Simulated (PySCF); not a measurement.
| atom | x (Å) | y (Å) | z (Å) |
| --- | --- | --- | --- |
| C | 2.4949 | 0.4100 | 1.8807 |
| C | 2.5472 | -0.2321 | 0.8703 |
| C | 2.5182 | -0.9780 | -0.3564 |
| Si | 0.7625 | -0.8449 | -1.1427 |
| Si | 0.1111 | 1.4313 | -1.2323 |
| Si | -1.3613 | 1.0448 | 0.5949 |
| N | -3.0584 | 1.3631 | 0.4582 |
| Si | -0.9104 | -1.2577 | 0.4701 |
| O | -2.2506 | -1.8540 | -0.2838 |
| H | 2.5056 | 0.9603 | 2.7731 |
| H | 3.2685 | -0.5758 | -1.0387 |
| H | 2.7846 | -2.0164 | -0.1524 |
| H | 0.9132 | -1.6579 | -2.3770 |
| H | 1.1785 | 2.4345 | -1.0927 |
| H | -0.5212 | 1.8390 | -2.5033 |
| H | -1.0349 | 1.7890 | 1.8237 |
| H | -3.3965 | 2.3106 | 0.4029 |
| H | -3.5963 | 0.7725 | -0.1547 |
| H | -0.6431 | -2.1606 | 1.6058 |
| H | -2.3169 | -2.7669 | -0.5489 |

Geometry: GFN2-xTB.

Method: PBE0/pcSseg-1, SCF density, gas phase, non-relativistic (PySCF 2.14.0).

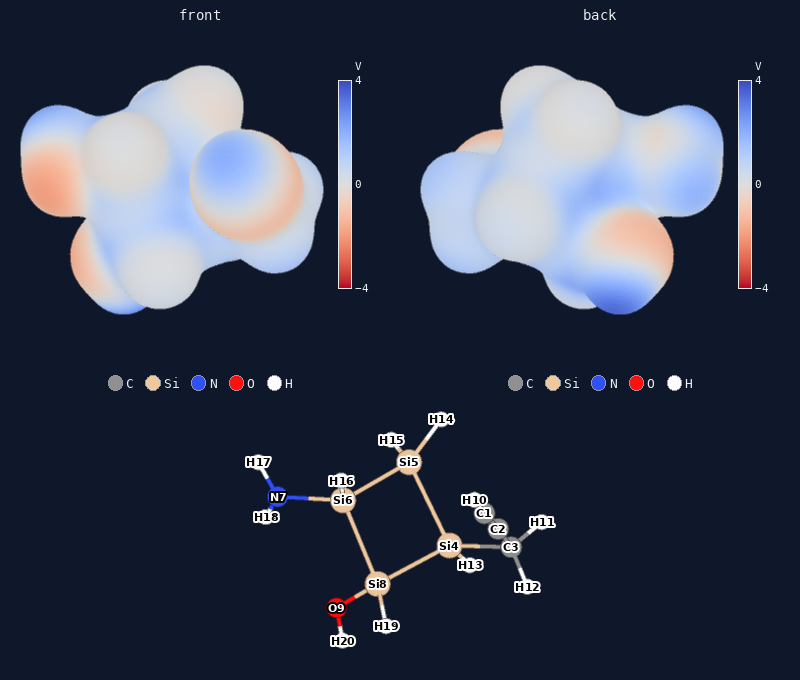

C3H11NOSi4. The molecular electrostatic potential painted on the density surface at 0.004 e/bohr³, seen from the front and from behind; the colour scale runs from red (negative) to blue (positive). The bare structure is drawn below in the same view.

### Describe the electrostatic potential map.

The most negative region (about −1.7 V, or −39 kcal/mol for a unit charge) lies over N7, the most positive (about +3.2 V, or +74 kcal/mol for a unit charge) over H20. N7 is a likely acceptor of a hydrogen bond.

### How polar is the molecule by this calculation?

Its dipole moment is 1.57 D.

Timing: a run of the PBE0/pcSseg-1 NMR shielding calculation behind this (20 atoms in its input) took 2.2 min on one thread of Arm Neoverse N1, with a peak memory of 1.1 GiB. The host was shared, so the time is rough.
